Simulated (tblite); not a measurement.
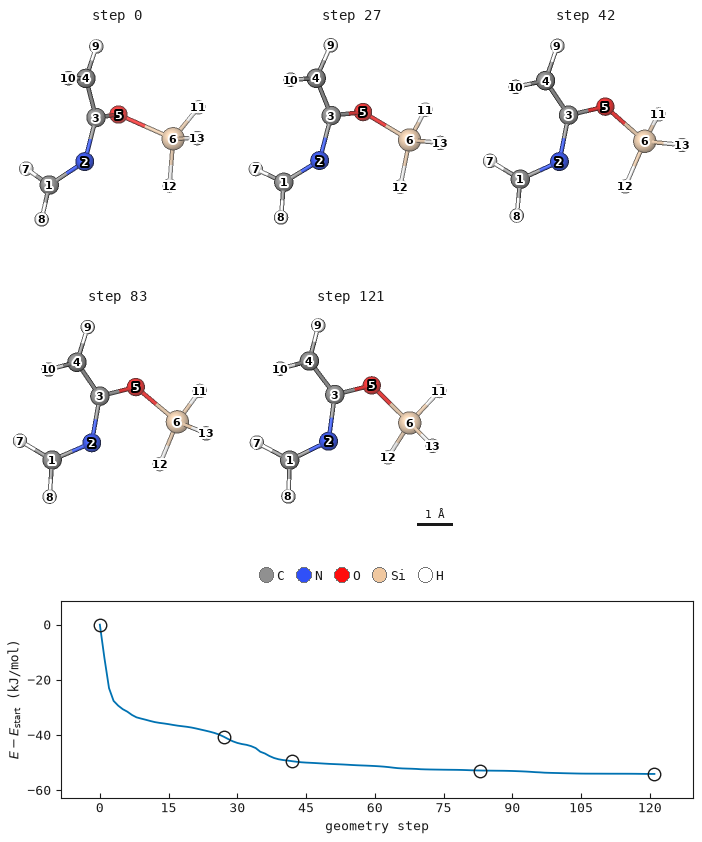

Frames of a relaxation of C$_{3}$H$_{7}$NOSi, marked on the history of the run. The picture is a ball-and-stick view, seen at a tilt.

Level of theory: GFN2-xTB geometry optimisation, gas phase in tblite. 

Q: What happens along the run?

A: The largest move after the best rigid fit is that of H10, 0.89 Å. Largest moves by element: H 0.89 Å, O 0.73 Å, N 0.42 Å, C 0.38 Å, Si 0.12 Å. Some distances before and after: O5–Si6 1.741 → 1.639 Å, C3–O5 1.395 → 1.340 Å, C1–N2 1.294 → 1.256 Å, Si6–H11 1.476 → 1.456 Å. Bond angles that change, for instance: O5–Si6–H11 105.5° → 97.8°, N2–C1–H7 117.2° → 124.6°, H11–Si6–H13 107.1° → 114.0°. Among other motions, groups turn about N2–C3 by about 60°, C3–O5 by about 55°, O5–Si6 by about 35°. Over 121 geometry steps the energy falls by 54.1 kJ/mol. The run took 0.5 s on 1 thread of Arm Neoverse V2 (shared host). From step 0 to 27: O and H atoms move most (0.40 Å), energy −40.6 kJ/mol. From step 27 to 42: H10 moves most (0.41 Å), energy −8.92 kJ/mol. From step 42 to 83: H7 moves most (0.40 Å), energy −3.36 kJ/mol. From step 83 to 121: H13 moves most (0.41 Å), energy −1.25 kJ/mol.
